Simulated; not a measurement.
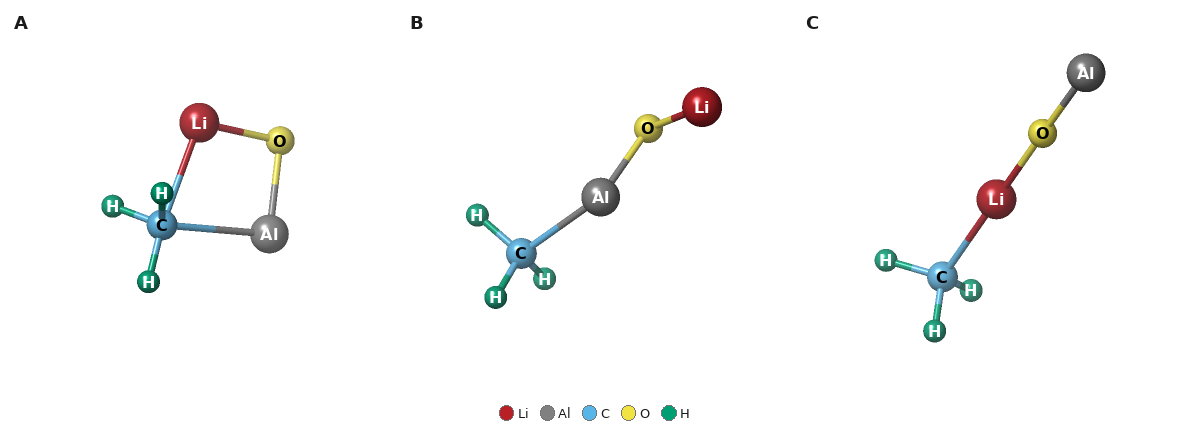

3 stationary structures of one formula. State: charge −1, singlet. Geometries: PBE-D4/def2-SVPD. Electronic energies: PBE-D4/def2-SVPD, without zero-point energy. No frequency run is at hand to confirm each as a minimum. Each is one conformer, not always the lowest.

**Which is lowest in energy, and by how much?**

C is lowest; B lies 39.7 kJ/mol above it, A lies 55.4 kJ/mol above it.

Time and hardware: 3 timed runs behind this (inputs of 7 atoms) took 26 to 42 s of wall time each, on 2 threads of Intel Xeon 6975P-C. The hosts were shared, and the program was a development build.
